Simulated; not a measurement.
# Single-point calculation of YbC (part 1 of 3)

YbC (P-6m2, 2 atoms in the cell), computed with DFT PBE+U, scalar-relativistic, plane waves, PAW, Ueff = 6 eV on Yb f, spin-polarised.

The structure was built on a prototype by a generator; it need not be a known phase. It belongs to a series of runs on one base structure; here: the lowest start on the fine mesh. Figures and captions count atoms from 1; the log counts them from 0 in places.

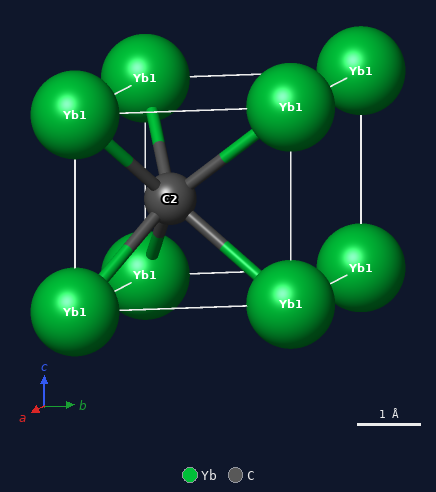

Figure 1. The input geometry (ball-and-stick view of the cell of the calculation, seen slightly off an axis; atoms are numbered from 1 in the order of the input). An atom can appear more than once, as a periodic image.

### Summary

```csv
quantity,value
outcome,converged
space group (tolerance 0.01 Å),P-6m2 (187)
electrons treated,28
free energy,−14043.4401 eV
Fermi energy,12.371 eV
gap on the k-point mesh,none (metallic)
net moment of the cell,−0.32 μB
integrated absolute moment,0.33 μB
pressure,0.09 GPa
largest force (length of the vector),under 0.001 eV/Å
hardware,"2 threads of Arm Neoverse V2, 24 GiB of memory available, shared host"
wall time,42 s (CPU time 81 s)
peak memory,0.43 GiB
```

DFT+U on an f shell has many self-consistent states, and spin–orbit coupling is left out here.

### Input
```yaml
crystal:
  lattice:
    - [3.4949765221, 0.0, 0.0]
    - [-1.747488261, 3.0267384538, 0.0]
    - [0.0, 0.0, 3.1806521287]
  atoms:
    - { symbol: Yb, position: [0.0, 0.0, 0.0], spin: -0.17 }
    - { symbol: C, position: [0.6666666667, 0.3333333333, 0.5] }
basis:
  ecutwfc: 420
  ecutrho_ratio: 4
kpoints:
  mp_grid: { grid: [10, 10, 10] }
hamiltonian:
  xc: pbe
  hubbard: { sites: [{ species: Yb, l: f, u_eff: 6.0 }] }
scf:
  occupations: { method: gaussian, width: 0.05 }
  lower_state_search: "off"
output:
  forces: true
  stress: true
  eigenvalues: true
  populations: true
  hubbard: { sites: [{ species: Yb, l: f }] }
magnetization:
  spin_polarized: true
checkpoint:
  read: start.run
  write: ck
  compress: false
  write_wavefunctions: false
  write_every: 100000
```

Launch command:
```bash
dft run input.yaml --threads 2 --pin off --max-ram 2662MiB --backend cpu --events-out ev --progress --plain --runs-dir out
```

### What the program printed
```
Warning: checkpoint.read: spin seed differs: saved 3af5e6871fa9…, current 550f10536f99…; the loaded state replaces the seed-built initial guess (but the starting_ns of a DFT+U solve that opens without the state's occupation matrices), so the run may converge into the producing seed's basin, or, where the symmetry group that follows from this deck's starting moments and starting_ns does not hold the saved magnetisation, lose that magnetisation at its first build. Where atoms have moved since the state was saved, this difference can also decide whether moments are moved with them. A self-consistent run of this deck without the state starts from its starting moments and, under a DFT+U term, its starting_ns
Yb: projections on atomic orbitals take those of the free atom [Kr 4d10] 4f14 5s2 5p6 5d0 6s2, of charge +0.00 (hamiltonian.pseudopotentials.projection_atoms); the dataset's partial waves leave at most 1.5e-4 of an orbital's norm unspanned inside its sphere
C: projections on atomic orbitals take those of the free atom [He] 2s2 2p2, of charge +0.00 (hamiltonian.pseudopotentials.projection_atoms); the dataset's partial waves leave at most 3.7e-9 of an orbital's norm unspanned inside its sphere
Engine: dft, aarch64-unknown-linux-gnu
Pseudopotentials: kind: paw
Pseudopotential: Yb, paw, valence charge 24, recommended cutoff 420 eV (normal), Yb.paw
Pseudopotential: C, paw, valence charge 4, recommended cutoff 420 eV (normal), C.paw
Functional definition: PBE
  parameter kappa = 0.804
  parameter beta = 0.06672455060314922
  exchange = pbe_x(kappa = kappa, mu = beta*pi^2/3)
  correlation = pbe_c(beta = beta)
Crystal: 2 atoms, lattice volume = 33.646 Å³
Basis set: ecut = 420 eV, 641 PW (Γ), exchange–correlation on 48×48×48 points (8 copies of the dense FFT grid, shifted against one another)
Bands: 19, of which v1, the nominal top of the filled ones, is band 14 counted from 1 (13 counted from 0)
Symmetry: 12 space group operations
Space group: P-6m2 (ITA 187), of the structure as read, at distance tolerance 3.2e-5 Å
Magnetic group: BNS 187.209 (UNI 1439), of the structure as read, at distance tolerance 3.2e-5 Å
k-points: 84 of 1000 (time reversal used)
Non-local potential: Yb, projectors of the file, l = 0: 3, l = 1: 2, l = 2: 2, l = 3: 3
Non-local potential: C, projectors of the file, l = 0: 2, l = 1: 2, l = 2: 1
PAW form: soft (Blöchl's): semilocal exchange-correlation on the pseudo side does not see the compensation charge
PAW one-centre angular grid: Yb, 590 points (default); XC on 64 Gauss nodes
PAW one-centre angular grid: C, 110 points (default); XC on 64 Gauss nodes
Initial density: read from a saved state, or passed on in memory by an earlier SCF of this step, an earlier step, the calling program or the single point that the run made first
Stability of the state it starts from, as read at its close in the collinear treatment: not read negative (Ritz values of 1 − χ₀K, real part plus size of imaginary part, from 0.38 to 0.76, by its mixing steps under the symmetry group of the SCF that read it); nothing settles its magnetic order
Starting moments: Σ|m| = 0.17 μB on 1 of 2 sites; this step starts from the density that it was given
Initial wavefunctions: pseudopotential atomic-orbital guess
Functional: x = pbe(κ = 0.804, μ = 0.2195149727645171), c = pbe(β = 0.06672455060314922)
iter 1 solved again at ethr=6.02e-6 eV; its pass at ethr=3.10e-3 eV (dr2=1.69e-3 eV) is discarded
```
